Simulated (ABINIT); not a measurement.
Pt2SeS

Input file:

```
pp_dirpath "./"
pseudos "Pt.GGA_PBE-JTH.xml, Se.GGA_PBE-JTH.xml, S.GGA_PBE-JTH.xml"

acell 4.55728156 4.5572815523 5.23998438 Angstrom
rprim
     1.0000000000     0.0000000000     0.0000000000
    -0.4999999987     0.8660254046     0.0000000000
     0.0000000000     0.0000000000     1.0000000000
ntypat 3
znucl 78 34 16
natom 4
typat 1 1 2 3
xred
     0.3333333300     0.6666666700     0.5000000000
     0.6666666700     0.3333333300     0.5000000000
     0.0000000000     0.0000000000     0.5000000000
     0.0000000000     0.0000000000     0.0000000000
chkprim 0
chksymtnons 0
tolsym 1.0e-6

ecut 20.0
pawecutdg 40.0

kptopt 1
ngkpt 7 7 6
nshiftk 1
shiftk 0.0 0.0 0.0

ixc 15

nband 20
occopt 3
tsmear 0.05 eV

nstep 100
tolvrs 1.0e-9

iomode 3
prtwf 0
prteig 0
prtebands 0
enunit 2
prtden 1
prtvha 1
prtvclmb 1
prtpot 1
```

Command:

```sh
abinit run.abi > log 2>&1
```

Below, planes, directions and counts refer to the conventional cell (a = 4.56 Å, b = 4.56 Å, c = 5.24 Å, α = 90.00°, β = 90.00°, γ = 120.00°).

Space group P6/mmm; a generated structure, not necessarily the stable one; computed pressure about 2 GPa in this cell.

Computed with ABINIT, ABINIT Kohn-Sham DFT of a periodic cell, RPBE, JTH PAW PBE v2.0.

### What will maps of the valence pseudo-density show?

Se–S (2.62 Å): ρ at the midpoint is about 0.37 e/Å³.
Pt–Se (2.63 Å): ρ at the midpoint is about 0.41 e/Å³.

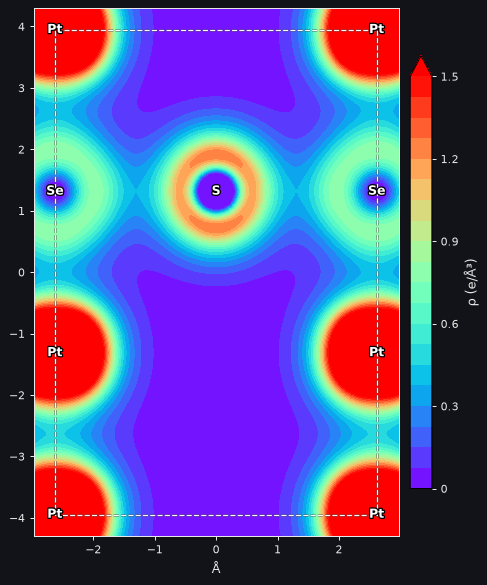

Computed valence pseudo-density on the (110) plane of the conventional cell. 

Time and hardware: the RPBE single point behind this (4 atoms in its input) needed 93 s (wall time) on one thread of Arm Neoverse V1. The host was shared with other jobs, which can slow a run.
